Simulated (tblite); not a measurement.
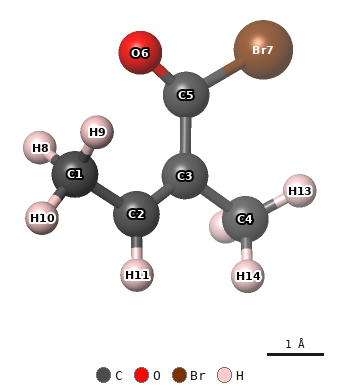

This is the input geometry for a relaxation of C$_{5}$H$_{7}$BrO. Style: ball-and-stick. Shown from a free direction.

Computed with GFN2-xTB geometry optimisation, gas phase (tblite).

```xyz
14

C     1.9671   -0.4185    0.0212
C     0.5339   -0.8050   -0.2135
C    -0.4096    0.0723   -0.0239
C    -1.8253   -0.3773   -0.2796
C    -0.2011    1.4510    0.3907
O     0.9161    1.9533    0.6131
Br   -1.7236    2.5808    0.5793
H     2.0363   -0.1993    1.1302
H     2.2678    0.4615   -0.5876
H     2.5693   -1.3134   -0.2128
H     0.3366   -1.8320   -0.5128
H    -2.2528   -0.6723    0.7235
H    -2.4548    0.4036   -0.7253
H    -1.7604   -1.3053   -0.9247
```

### What does the optimiser find from here?

The atom that moves furthest after the best rigid fit is H12 (0.41 Å). Largest moves by element: H 0.41 Å, Br 0.23 Å, O 0.10 Å, C 0.08 Å. Near-neighbour distances that change, for instance: C5–Br7 1.905 → 1.993 Å, C5–O6 1.245 → 1.187 Å, C2–C3 1.302 → 1.347 Å, C1–H8 1.133 → 1.090 Å. Bond angles that change, for instance: C1–C2–C3 119.7° → 126.8°, C2–C3–C5 125.2° → 118.2°, C3–C2–H11 123.0° → 117.1°. Among other motions, groups turn about C3–C4 by about 20°. The energy falls by 0.519 eV in 54 geometry steps. Cost: 0.3 s on 1 thread of Arm Neoverse V1, with other jobs on the host.

Final geometry:

```xyz
14

C     2.0228   -0.4553    0.0055
C     0.5894   -0.7686   -0.2121
C    -0.4564    0.0589   -0.0201
C    -1.8632   -0.3771   -0.2844
C    -0.1892    1.4048    0.4568
O     0.8497    1.9323    0.6855
Br   -1.8239    2.5019    0.7694
H     2.1968   -0.1383    1.0342
H     2.3294    0.3816   -0.6228
H     2.6470   -1.3164   -0.2150
H     0.3681   -1.7686   -0.5635
H    -2.4614   -0.3283    0.6243
H    -2.3325    0.2703   -1.0235
H    -1.8771   -1.3979   -0.6564
```

After the run, drawn alike:

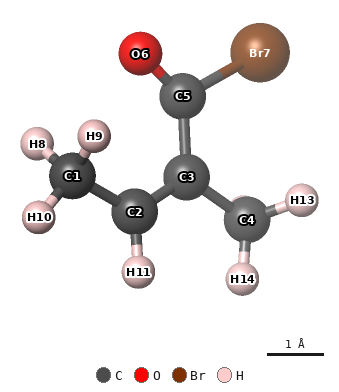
